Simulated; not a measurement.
# One Co layer on Ta(001): spin-wave dispersion

One layer of Co on Ta(001), with two substrate layers in the cell. Magnons computed with PBE, from exchange couplings between the atomic moments.

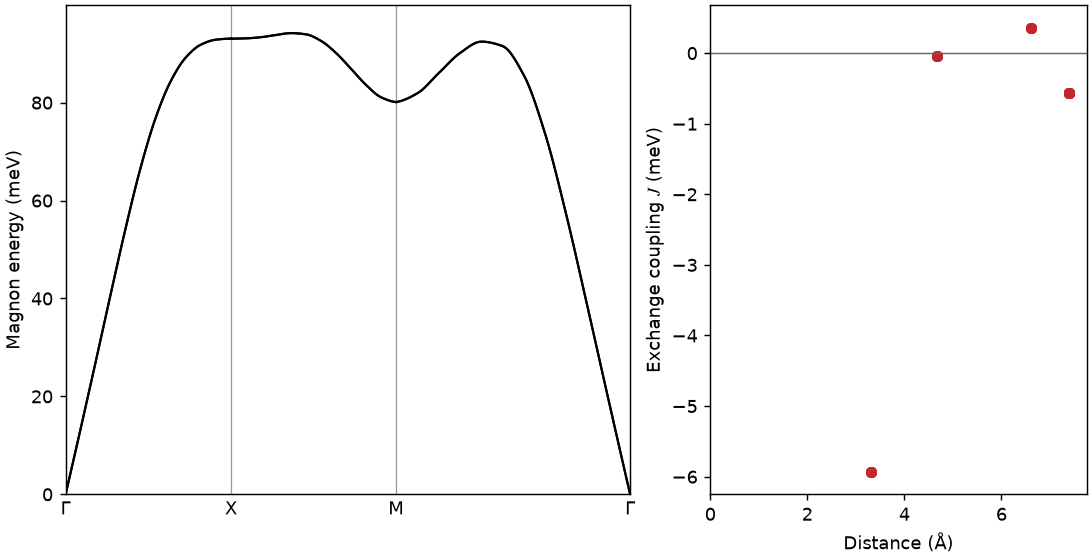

The order computed is antiferromagnetic, with moments of 1.32 μB on Co and 0.30 μB on Ta. It is the lowest of the few orders that were tried for this material, which needn't be the order found in nature. The energies reach up to 94.2 meV, between X and M, about 36 % of the way from X. From Γ towards X the energy starts out roughly in proportion to the wavevector, as it should in an antiferromagnet. The right-hand panel shows the strongest couplings. The largest, −5.9 meV between Co atoms 3.30 Å apart, favours antiparallel moments. Energies are minus the sum of J e·e′ over all pairs, each counted twice, with unit vectors e. The calculation is adiabatic: no gap from magnetic anisotropy, and no damping, which in a metal can wash out the upper branches.

This is a model film: the layers stand at the distances of touching spheres on the lattice of the substrate and weren't relaxed.

Measured cost: 17 min on 4 threads of Arm Neoverse V1, shared host (SCF, exchange couplings and bands, from a saved state, PBE, spin-polarised, Ta2Co, 6 atoms, k-mesh 6×12×1, cutoff 420 eV). The earlier runs whose files it reads are not counted.
